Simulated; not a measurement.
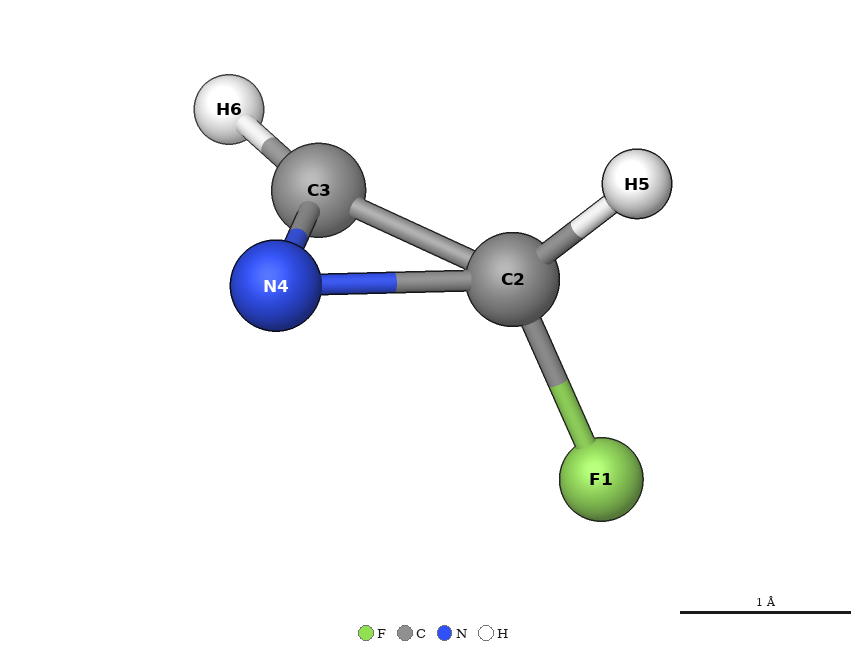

The picture comes from a calculation with the program.

Atoms carry their numbers in the input. The species has charge +1 and is a spin doublet. Geometry: the geometry of the neutral molecule.

What are the angles F1–C2–C3, F1–C2–N4, F1–C2–H5, C3–C2–N4, C3–C2–H5, N4–C2–H5, C2–C3–N4, C2–C3–H6, N4–C3–H6, C2–N4–C3?

```tsv
angle	degrees
F1–C2–C3	119.3
F1–C2–N4	116.2
F1–C2–H5	110.7
C3–C2–N4	51.7
C3–C2–H5	126.3
N4–C2–H5	120.1
C2–C3–N4	66.2
C2–C3–H6	154.7
N4–C3–H6	139.0
C2–N4–C3	62.1
```

The PBE-D4/def2-TZVPP run behind this (6 atoms in its input) took 2.3 s of wall time on 2 threads of Arm Neoverse V1. The host was shared, so the time is rough. The program was a development build.
